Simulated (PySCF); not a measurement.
# MnO4 (-3): ligand-field states

What do calculations give for the ligand-field states of MnO4 (-3)?

Computed with PySCF 2.14.0 and routines of our own; the level stands in each step. Atoms count from 0.

## 1. The starting structure

5 atoms, charge -3, states of the metal's open shell are computed; geometry from: model geometry, bond lengths from ionic radii.

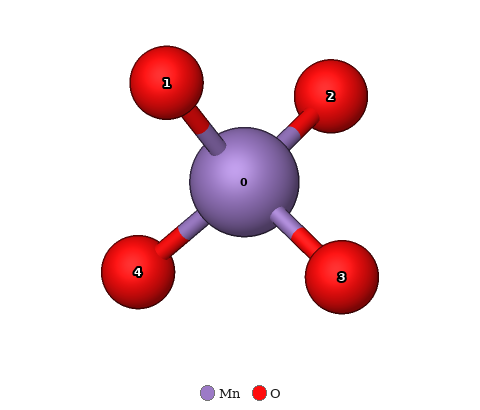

The starting geometry (manganese light purple, oxygen red); sticks join atoms by distance alone.

## 2. Ligand-field states: state-averaged CASSCF in water

What the job is given:

```
{"job": {"kind": "lf", "basis": {"metal": "x2c-TZVPall", "ligand": "x2c-SVPall"}, "nevpt": true, "solvent": "water"}, "charge": -3, "metal": "Mn", "open_shell": "d2"}
Mn     0.000000     0.000000     0.000000
O      0.975722     0.975722     0.975722
O     -0.975722    -0.975722     0.975722
O     -0.975722     0.975722    -0.975722
O      0.975722    -0.975722    -0.975722
```

Level: state-averaged CASSCF of the metal d shell, SC-NEVPT2 on the averaged canonical orbitals, state-interaction spin-orbit coupling.

Launch:

```console
$ OMP_NUM_THREADS=1 python lf_run.py task.json out
```

One launch serves the whole session: the jobs run in the order shown.

Log:

```text
basis functions 104, electrons 60, active (2e, 5o)
stage 1: DIIS on the effective Fock matrix, level shift 0.30
cycle   1  E = -1448.4961224733  dE = -1.448e+03  max|g| = 3.881e+00
cycle   2  E = -1454.1000888475  dE = -5.604e+00  max|g| = 1.472e+00
cycle   3  E = -1455.9345417015  dE = -1.834e+00  max|g| = 1.353e+00
cycle   4  E = -1456.2250645821  dE = -2.905e-01  max|g| = 1.089e+00
cycle   5  E = -1456.5665845875  dE = -3.415e-01  max|g| = 1.894e-01
cycle   6  E = -1456.6123591182  dE = -4.577e-02  max|g| = 2.058e-01
cycle   7  E = -1456.6279665002  dE = -1.561e-02  max|g| = 1.702e-01
cycle   8  E = -1456.6420408670  dE = -1.407e-02  max|g| = 4.585e-02
cycle   9  E = -1456.6411309739  dE =  9.099e-04  max|g| = 4.464e-02
cycle  10  E = -1456.6414984767  dE = -3.675e-04  max|g| = 5.514e-02
cycle  11  E = -1456.6432651458  dE = -1.767e-03  max|g| = 3.031e-02
cycle  12  E = -1456.6438365686  dE = -5.714e-04  max|g| = 9.148e-03
cycle  13  E = -1456.6439264080  dE = -8.984e-05  max|g| = 6.051e-03
cycle  14  E = -1456.6439087561  dE =  1.765e-05  max|g| = 9.548e-03
cycle  15  E = -1456.6437246438  dE =  1.841e-04  max|g| = 1.615e-02
cycle  16  E = -1456.6429416011  dE =  7.830e-04  max|g| = 2.942e-02
cycle  17  E = -1456.6396252038  dE =  3.316e-03  max|g| = 5.534e-02
cycle  18  E = -1456.6252078767  dE =  1.442e-02  max|g| = 1.203e-01
stage 2: quasi-Newton rotations from the point of smallest gradient
cycle  20  E = -1456.6439713735  dE = -4.497e-05  max|g| = 7.166e-03
cycle  21  E = -1456.6439990734  dE = -2.770e-05  max|g| = 4.224e-03
cycle  22  E = -1456.6440123498  dE = -1.328e-05  max|g| = 2.179e-03
cycle  23  E = -1456.6440175054  dE = -5.156e-06  max|g| = 7.292e-04
cycle  24  E = -1456.6440182122  dE = -7.068e-07  max|g| = 2.645e-04
cycle  25  E = -1456.6440184554  dE = -2.432e-07  max|g| = 9.343e-05
cycle  26  E = -1456.6440184818  dE = -2.640e-08  max|g| = 3.817e-05
cycle  27  E = -1456.6440184855  dE = -3.685e-09  max|g| = 1.048e-05
cycle  28  E = -1456.6440184862  dE = -6.387e-10  max|g| = 6.125e-06
converged average energy = -1456.6440184862

 mult deg   label        CASSCF/cm-1   NEVPT2/cm-1
   3   1   3A2                 0.0           0.0
   1   2   1E              13554.9       11954.1
   3   3   3T2             14863.9       19646.1
   1   1   1A1             24011.0       21209.5
   3   3   3T1             21770.4       25871.5
   1   3   1T2             27706.6       29277.6
   1   3   1T1             30130.2       31396.2
   3   3   3T1             35316.7       37496.8
   1   2   1E              41582.8       44394.7
   1   3   1T2             45845.0       45115.2
   1   1   1A1             63807.8       54177.4

spin-orbit levels / cm-1
      0.00  x3  3A2 1.00
  11937.04  x2  1E 1.00
  19574.34  x1  3T2 1.00
  19611.75  x1  3T2 1.00
  19611.79  x2  3T2 1.00
  19692.42  x1  3T2 1.00
  19692.43  x1  3T2 1.00
  19692.48  x1  3T2 1.00
  19696.49  x2  3T2 0.99
  21194.61  x1  1A1 0.99
  25787.83  x1  3T1 1.00
  25787.92  x1  3T1 1.00
  25788.03  x1  3T1 1.00
  25801.39  x2  3T1 1.00
  25980.39  x1  3T1 1.00
  25980.50  x1  3T1 1.00
  25980.58  x1  3T1 1.00
  26091.91  x1  3T1 0.99
  29275.31  x1  1T2 1.00
  29275.40  x1  1T2 1.00
  29275.48  x1  1T2 1.00
  31408.40  x1  1T1 1.00
  31408.46  x1  1T1 1.00
  31408.49  x1  1T1 1.00
  37394.52  x1  3T1 1.00
  37462.55  x1  3T1 1.00
  37462.57  x1  3T1 1.00
  37462.65  x1  3T1 1.00
  37573.94  x2  3T1 1.00
  37585.97  x1  3T1 1.00
```

Wall time 4.5 s (1 thread of AMD EPYC 9R14, shared host); peak memory 0.26 GiB.

Warnings kept with the result: strongly covalent, metal-shell active space is small for this complex.

In short:

```csv
quantity,value
spin-orbit constant ζ,274 cm⁻¹
```

Powder susceptibility:

```
T (K)  χT (cm³ K/mol)  μ(eff)
    2           0.963    2.77
    5           0.963    2.77
   10           0.963    2.77
   20           0.964    2.78
   30           0.964    2.78
   50           0.965    2.78
   75           0.966    2.78
  100           0.967    2.78
  150           0.969    2.78
  200           0.972    2.79
  250           0.974    2.79
  300           0.976    2.79
```

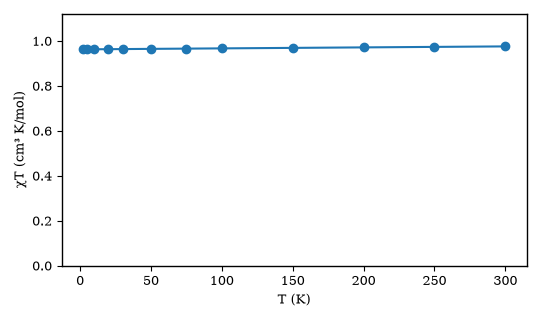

χT against temperature.

The fields below are evaluated on a grid from the run's orbitals.

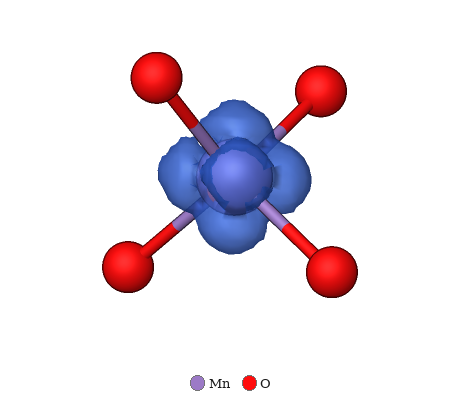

Spin density at ±0.3 e/Å³ (alpha excess blue, beta excess red).

In these pictures sticks join atoms by distance alone, so bonds to metals can be missing or extra.

## 3. Ligand-field states: state-averaged CASSCF (angle to the S4 axis at 45°) in water

What the job is given:

```
{"job": {"kind": "lf", "basis": {"metal": "x2c-TZVPall", "ligand": "x2c-SVPall"}, "nevpt": true, "solvent": "water", "reuse": true}, "charge": -3, "metal": "Mn", "open_shell": "d2"}
Mn     0.000000     0.000000     0.000000
O      0.845000     0.845000     1.195010
O     -0.845000    -0.845000     1.195010
O     -0.845000     0.845000    -1.195010
O      0.845000    -0.845000    -1.195010
```

Method: state-averaged CASSCF of the metal d shell, SC-NEVPT2 on the averaged canonical orbitals, state-interaction spin-orbit coupling.

Log:

```text
basis functions 104, electrons 60, active (2e, 5o)
start from the orbitals of the previous structure
stage 1: DIIS on the effective Fock matrix, level shift 0.30
cycle   1  E = -1452.7621722551  dE = -1.453e+03  max|g| = 2.378e+00
cycle   2  E = -1456.1558832574  dE = -3.394e+00  max|g| = 7.849e-01
cycle   3  E = -1456.0114222629  dE =  1.445e-01  max|g| = 8.316e-01
cycle   4  E = -1456.5538095379  dE = -5.424e-01  max|g| = 1.602e-01
cycle   5  E = -1456.5913730218  dE = -3.756e-02  max|g| = 5.627e-02
cycle   6  E = -1456.5953212233  dE = -3.948e-03  max|g| = 3.631e-02
cycle   7  E = -1456.5961423089  dE = -8.211e-04  max|g| = 2.192e-02
cycle   8  E = -1456.5965209288  dE = -3.786e-04  max|g| = 1.737e-02
cycle   9  E = -1456.5966983620  dE = -1.774e-04  max|g| = 6.088e-03
cycle  10  E = -1456.5966805516  dE =  1.781e-05  max|g| = 1.130e-02
cycle  11  E = -1456.5966167325  dE =  6.382e-05  max|g| = 1.890e-02
cycle  12  E = -1456.5965449475  dE =  7.178e-05  max|g| = 2.178e-02
cycle  13  E = -1456.5963528496  dE =  1.921e-04  max|g| = 2.572e-02
cycle  14  E = -1456.5954289802  dE =  9.239e-04  max|g| = 2.755e-02
cycle  15  E = -1456.5903032603  dE =  5.126e-03  max|g| = 7.047e-02
cycle  16  E = -1456.5643222060  dE =  2.598e-02  max|g| = 1.329e-01
stage 2: quasi-Newton rotations from the point of smallest gradient
cycle  18  E = -1456.5967610397  dE = -6.268e-05  max|g| = 6.523e-03
cycle  19  E = -1456.5968239317  dE = -6.289e-05  max|g| = 4.930e-03
cycle  21  E = -1456.5968379052  dE = -1.397e-05  max|g| = 2.394e-03
cycle  22  E = -1456.5968425829  dE = -4.678e-06  max|g| = 3.835e-04
cycle  23  E = -1456.5968429689  dE = -3.860e-07  max|g| = 3.060e-04
cycle  24  E = -1456.5968430981  dE = -1.292e-07  max|g| = 6.894e-05
cycle  25  E = -1456.5968431203  dE = -2.219e-08  max|g| = 4.068e-05
cycle  26  E = -1456.5968431261  dE = -5.766e-09  max|g| = 1.983e-05
cycle  27  E = -1456.5968431270  dE = -8.865e-10  max|g| = 1.130e-05
cycle  28  E = -1456.5968431273  dE = -3.238e-10  max|g| = 6.049e-06
converged average energy = -1456.5968431273

 mult deg   label        CASSCF/cm-1   NEVPT2/cm-1
   3   1   3B1                 0.0           0.0
   3   1   3B2              7585.1       10415.1
   1   1   1B1             13058.6       11325.4
   1   1   1A1             12372.0       11878.9
   3   1   3A2             12565.6       15070.5
   1   1   1B2             20274.3       20452.4
   1   1   1A2             19447.1       21222.2
   1   1   1A1             21777.6       21223.4
   3   2   3E              18031.4       24171.2
   3   2   3E              23464.1       30121.9
   1   1   1A1             31306.8       30180.6
   1   2   1E              30190.9       33079.0
   3   2   3E              33831.9       33848.6
   1   2   1E              35636.2       36343.8
   1   2   1E              41075.4       41208.8
   3   1   3A2             42712.3       47196.0
   1   1   1B1             50213.4       53210.5
   1   1   1B2             54451.8       53321.0
   1   1   1A1             67444.2       58850.5

spin-orbit levels / cm-1
      0.00  x2  3B1 1.00
      3.27  x1  3B1 1.00
  10331.56  x1  3B2 0.92 1B1 0.08
  10432.54  x2  3B2 1.00
  11419.41  x1  1B1 0.92 3B2 0.08
  11833.03  x1  1A1 0.98
  15081.65  x2  3A2 1.00
  15118.01  x1  3A2 0.98
  20455.83  x1  1B2 1.00
  21227.75  x1  1A2 1.00
  21227.78  x1  1A1 1.00
  24059.56  x1  3E 1.00
  24060.60  x1  3E 1.00
  24183.64  x1  3E 1.00
  24183.67  x1  3E 1.00
  24298.48  x1  3E 1.00
  24298.82  x1  3E 1.00
  30062.16  x1  3E 1.00
  30062.90  x1  3E 1.00
  30124.16  x1  3E 0.99
  30124.20  x1  3E 0.99
  30157.05  x1  1A1 0.67 3E 0.32
  30239.11  x1  3E 1.00
  30285.53  x1  3E 0.67 1A1 0.32
  33026.89  x1  1E 0.91 3E 0.09
  33026.93  x1  1E 0.91 3E 0.09
  33746.35  x1  3E 1.00
  33747.04  x1  3E 1.00
  33944.33  x1  3E 0.91 1E 0.09
  33944.37  x1  3E 0.91 1E 0.09
```

Run time: 3 s. Hardware: 1 thread of AMD EPYC 9R14, shared host; peak memory 0.26 GiB.

Warnings kept with the result: strongly covalent, metal-shell active space is small for this complex.

Key values:

| quantity | value |
| --- | --- |
| spin-orbit constant ζ | 273 cm⁻¹ |

Powder susceptibility:

| T (K) | χT (cm³ K/mol) | μ(eff) |
| --- | --- | --- |
| 2 | 0.797 | 2.52 |
| 20 | 0.952 | 2.76 |
| 100 | 0.960 | 2.77 |
| 300 | 0.972 | 2.79 |

## 4. Ligand-field states: state-averaged CASSCF (angle to the S4 axis at 50°) in water

What the job is given:

```
{"job": {"kind": "lf", "basis": {"metal": "x2c-TZVPall", "ligand": "x2c-SVPall"}, "nevpt": true, "solvent": "water", "reuse": true}, "charge": -3, "metal": "Mn", "open_shell": "d2"}
Mn     0.000000     0.000000     0.000000
O      0.915431     0.915431     1.086311
O     -0.915431    -0.915431     1.086311
O     -0.915431     0.915431    -1.086311
O      0.915431    -0.915431    -1.086311
```

Level: state-averaged CASSCF of the metal d shell, SC-NEVPT2 on the averaged canonical orbitals, state-interaction spin-orbit coupling.

Log:

```text
basis functions 104, electrons 60, active (2e, 5o)
start from the orbitals of the previous structure
stage 1: DIIS on the effective Fock matrix, level shift 0.30
cycle   1  E = -1455.2775974027  dE = -1.455e+03  max|g| = 1.249e+00
cycle   2  E = -1456.5173447275  dE = -1.240e+00  max|g| = 4.005e-01
cycle   3  E = -1456.5776383672  dE = -6.029e-02  max|g| = 2.773e-01
cycle   4  E = -1456.6018288344  dE = -2.419e-02  max|g| = 2.487e-01
cycle   5  E = -1456.5929721253  dE =  8.857e-03  max|g| = 2.998e-01
cycle   6  E = -1456.5964505218  dE = -3.478e-03  max|g| = 2.921e-01
cycle   7  E = -1456.6095394544  dE = -1.309e-02  max|g| = 2.340e-01
cycle   8  E = -1456.6257674586  dE = -1.623e-02  max|g| = 1.364e-01
cycle   9  E = -1456.6325624346  dE = -6.795e-03  max|g| = 5.727e-02
cycle  10  E = -1456.6334102203  dE = -8.478e-04  max|g| = 3.697e-02
cycle  11  E = -1456.6337752224  dE = -3.650e-04  max|g| = 2.327e-02
cycle  12  E = -1456.6338973279  dE = -1.221e-04  max|g| = 1.924e-02
cycle  13  E = -1456.6339608935  dE = -6.357e-05  max|g| = 1.598e-02
cycle  14  E = -1456.6340327522  dE = -7.186e-05  max|g| = 1.028e-02
cycle  15  E = -1456.6340490576  dE = -1.631e-05  max|g| = 8.647e-03
cycle  16  E = -1456.6340531646  dE = -4.107e-06  max|g| = 8.130e-03
cycle  17  E = -1456.6340571915  dE = -4.027e-06  max|g| = 7.296e-03
cycle  18  E = -1456.6340531745  dE =  4.017e-06  max|g| = 6.471e-03
cycle  19  E = -1456.6340154159  dE =  3.776e-05  max|g| = 8.557e-03
cycle  20  E = -1456.6338428362  dE =  1.726e-04  max|g| = 1.820e-02
cycle  21  E = -1456.6330183471  dE =  8.245e-04  max|g| = 3.986e-02
cycle  22  E = -1456.6290713621  dE =  3.947e-03  max|g| = 8.791e-02
cycle  23  E = -1456.6111153914  dE =  1.796e-02  max|g| = 1.925e-01
stage 2: quasi-Newton rotations from the point of smallest gradient
cycle  26  E = -1456.6340741283  dE = -2.095e-05  max|g| = 3.239e-03
cycle  27  E = -1456.6340822174  dE = -8.089e-06  max|g| = 1.015e-03
cycle  28  E = -1456.6340844897  dE = -2.272e-06  max|g| = 1.392e-03
cycle  29  E = -1456.6340852473  dE = -7.576e-07  max|g| = 3.758e-04
cycle  30  E = -1456.6340853680  dE = -1.208e-07  max|g| = 8.458e-05
cycle  31  E = -1456.6340853958  dE = -2.776e-08  max|g| = 9.095e-05
cycle  32  E = -1456.6340854021  dE = -6.257e-09  max|g| = 3.263e-05
cycle  33  E = -1456.6340854029  dE = -8.106e-10  max|g| = 7.493e-06
converged average energy = -1456.6340854029

 mult deg   label        CASSCF/cm-1   NEVPT2/cm-1
   3   1   3B1                 0.0           0.0
   1   1   1B1             13382.9       11713.7
   1   1   1A1             13340.6       11988.1
   3   1   3B2             11217.4       15256.7
   3   1   3A2             17619.7       20444.9
   1   1   1A1             23785.0       21211.0
   3   2   3E              16588.5       21835.4
   1   1   1B2             24019.7       25095.4
   1   1   1A2             24929.3       26327.3
   3   2   3E              23146.1       28477.9
   1   2   1E              29231.2       31232.8
   1   2   1E              32832.9       33965.5
   3   2   3E              34161.1       35274.4
   1   1   1A1             36205.2       38303.5
   3   1   3A2             38789.1       42382.6
   1   2   1E              43621.2       43147.7
   1   1   1B1             46018.9       48868.0
   1   1   1B2             50127.1       49291.1
   1   1   1A1             64976.2       55880.7

spin-orbit levels / cm-1
      0.00  x2  3B1 1.00
      1.07  x1  3B1 1.00
  11686.88  x1  1B1 0.99
  11969.73  x1  1A1 1.00
  15267.56  x2  3B2 1.00
  15285.10  x1  3B2 0.99
  20428.32  x1  3A2 0.97
  20442.17  x2  3A2 0.99
  21216.33  x1  1A1 0.98
  21765.94  x1  3E 1.00
  21772.01  x1  3E 1.00
  21857.66  x1  3E 0.99
  21857.76  x1  3E 0.99
  21909.75  x1  3E 1.00
  21942.43  x1  3E 0.98
  25097.52  x1  1B2 1.00
  26329.08  x1  1A2 0.99
  28394.20  x1  3E 1.00
  28397.25  x1  3E 1.00
  28486.49  x1  3E 1.00
  28486.77  x1  3E 1.00
  28611.28  x1  3E 1.00
  28612.35  x1  3E 0.99
  31227.90  x1  1E 0.99
  31228.02  x1  1E 0.99
  33975.92  x1  1E 1.00
  33976.08  x1  1E 1.00
  35193.15  x1  3E 1.00
  35201.36  x1  3E 1.00
  35310.05  x1  3E 0.99
```

Run time: 3.2 s. Hardware: 1 thread of AMD EPYC 9R14, shared host; peak memory 0.26 GiB.

Warnings kept with the result: strongly covalent, metal-shell active space is small for this complex.

From this job:

```
             quantity     value
spin-orbit constant ζ  274 cm⁻¹
```

Powder susceptibility:

```
T (K)  χT (cm³ K/mol)  μ(eff)
    2           0.934    2.73
   20           0.962    2.77
  100           0.966    2.78
  300           0.975    2.79
```

## 5. Ligand-field states: state-averaged CASSCF (angle to the S4 axis at 60°) in water

What the job is given:

```
{"job": {"kind": "lf", "basis": {"metal": "x2c-TZVPall", "ligand": "x2c-SVPall"}, "nevpt": true, "solvent": "water", "reuse": true}, "charge": -3, "metal": "Mn", "open_shell": "d2"}
Mn     0.000000     0.000000     0.000000
O      1.034909     1.034909     0.845000
O     -1.034909    -1.034909     0.845000
O     -1.034909     1.034909    -0.845000
O      1.034909    -1.034909    -0.845000
```

With the program's defaults for keys left out, this is: state-averaged CASSCF of the metal d shell, SC-NEVPT2 on the averaged canonical orbitals, state-interaction spin-orbit coupling.

Log:

```text
basis functions 104, electrons 60, active (2e, 5o)
start from the orbitals of the previous structure
stage 1: DIIS on the effective Fock matrix, level shift 0.30
cycle   1  E = -1452.9650104580  dE = -1.453e+03  max|g| = 2.174e+00
cycle   2  E = -1456.2649595268  dE = -3.300e+00  max|g| = 6.647e-01
cycle   3  E = -1456.3591237844  dE = -9.416e-02  max|g| = 6.180e-01
cycle   4  E = -1456.5454574654  dE = -1.863e-01  max|g| = 3.360e-01
cycle   5  E = -1456.5259850328  dE =  1.947e-02  max|g| = 4.911e-01
cycle   6  E = -1456.4990515124  dE =  2.693e-02  max|g| = 5.582e-01
cycle   7  E = -1456.4503909125  dE =  4.866e-02  max|g| = 6.735e-01
cycle   8  E = -1456.3843109225  dE =  6.608e-02  max|g| = 8.003e-01
cycle   9  E = -1456.4266357237  dE = -4.232e-02  max|g| = 6.952e-01
cycle  10  E = -1456.5711724586  dE = -1.445e-01  max|g| = 2.478e-01
cycle  11  E = -1456.6073307681  dE = -3.616e-02  max|g| = 1.055e-01
cycle  12  E = -1456.6155091152  dE = -8.178e-03  max|g| = 8.868e-02
cycle  13  E = -1456.6203450849  dE = -4.836e-03  max|g| = 8.275e-02
cycle  14  E = -1456.6249782095  dE = -4.633e-03  max|g| = 7.442e-02
cycle  15  E = -1456.6293699638  dE = -4.392e-03  max|g| = 5.283e-02
stage 2: quasi-Newton rotations from the point of smallest gradient
cycle  17  E = -1456.6324424651  dE = -3.073e-03  max|g| = 2.473e-02
cycle  19  E = -1456.6333758566  dE = -9.334e-04  max|g| = 1.351e-02
cycle  20  E = -1456.6338940845  dE = -5.182e-04  max|g| = 5.544e-03
cycle  21  E = -1456.6339688922  dE = -7.481e-05  max|g| = 4.160e-03
cycle  22  E = -1456.6340101384  dE = -4.125e-05  max|g| = 1.831e-03
cycle  23  E = -1456.6340167069  dE = -6.569e-06  max|g| = 5.126e-04
cycle  24  E = -1456.6340172491  dE = -5.422e-07  max|g| = 2.304e-04
cycle  25  E = -1456.6340173407  dE = -9.158e-08  max|g| = 5.420e-05
cycle  26  E = -1456.6340173498  dE = -9.154e-09  max|g| = 3.293e-05
cycle  27  E = -1456.6340173527  dE = -2.867e-09  max|g| = 1.447e-05
cycle  28  E = -1456.6340173533  dE = -5.953e-10  max|g| = 8.737e-06
converged average energy = -1456.6340173533

 mult deg   label        CASSCF/cm-1   NEVPT2/cm-1
   3   1   3B1                 0.0           0.0
   1   1   1A1             13093.1       11488.3
   1   1   1B1             13595.1       12093.6
   3   2   3E              12640.2       17245.8
   1   1   1A1             23947.3       21247.3
   3   2   3E              19615.9       22856.7
   3   1   3B2             19146.1       24541.4
   1   2   1E              25233.1       26759.9
   1   2   1E              27492.4       28733.4
   3   1   3A2             23486.8       30325.7
   1   1   1B2             31645.4       33730.7
   3   1   3A2             34089.9       34078.7
   1   1   1A2             35925.0       37392.3
   1   1   1B1             36373.2       39397.2
   3   2   3E              37201.0       40430.6
   1   1   1B2             41281.3       40662.1
   1   1   1A1             44706.4       46124.1
   1   2   1E              48175.5       47714.8
   1   1   1A1             66116.4       58018.8

spin-orbit levels / cm-1
      0.00  x1  3B1 1.00
      0.84  x2  3B1 1.00
  11465.84  x1  1A1 0.99
  12076.33  x1  1B1 1.00
  17241.64  x1  3E 1.00
  17243.09  x1  3E 1.00
  17254.72  x1  3E 1.00
  17254.74  x1  3E 1.00
  17267.71  x1  3E 1.00
  17282.47  x1  3E 0.99
  21222.26  x1  1A1 0.98
  22766.65  x1  3E 0.98
  22780.43  x1  3E 1.00
  22853.22  x1  3E 0.99
  22853.24  x1  3E 0.99
  22961.08  x1  3E 1.00
  22984.68  x1  3E 0.98
  24560.15  x2  3B2 0.99
  24578.89  x1  3B2 0.99
  26758.60  x2  1E 0.99
  28740.83  x1  1E 1.00
  28740.84  x1  1E 1.00
  30352.65  x1  3A2 1.00
  30358.44  x2  3A2 0.99
  33722.70  x1  1B2 1.00
  34089.79  x1  3A2 1.00
  34098.28  x2  3A2 1.00
  37395.49  x1  1A2 1.00
  39419.44  x1  1B1 1.00
  40425.77  x1  3E 1.00
```

Wall time 4.1 s (1 thread of AMD EPYC 9R14, shared host); peak memory 0.27 GiB.

Warnings kept with the result: strongly covalent, metal-shell active space is small for this complex.

In short:

| quantity | value |
| --- | --- |
| spin-orbit constant ζ | 274 cm⁻¹ |

Powder susceptibility:

```csv
T (K),χT (cm³ K/mol),μ(eff)
2,0.940,2.74
20,0.962,2.77
100,0.966,2.78
300,0.975,2.79
```

[end of part 1 of 2]
